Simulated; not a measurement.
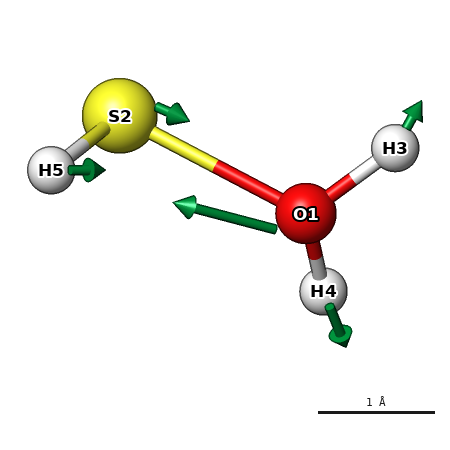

Arrows show the forces on the atoms, 0.6 Å of arrow for 1 eV/Å; forces under a tenth of the largest aren't drawn. Charge +1, singlet. Level of theory: RHF-CCSD(T) (frozen core)/def2-TZVPP.

**On which atom is the force largest, and how large is it?**

On O1: 1.66 eV/Å.

List the force components in the frame of the picture (x right, y up, z towards the viewer), in eV/Å.

| atom | Fx | Fy | Fz |
| --- | --- | --- | --- |
| O1 | −1.49 | 0.39 | 0.63 |
| S2 | 0.48 | −0.21 | 0.27 |
| H3 | 0.24 | 0.42 | 0.00 |
| H4 | 0.24 | −0.60 | −0.59 |
| H5 | 0.53 | 0.00 | −0.32 |

Timing: the CCSD(T)/def2-TZVPP run behind this (5 atoms in its input) took 9.5 s of wall time on 4 threads (processor not recorded). The program was a development build.
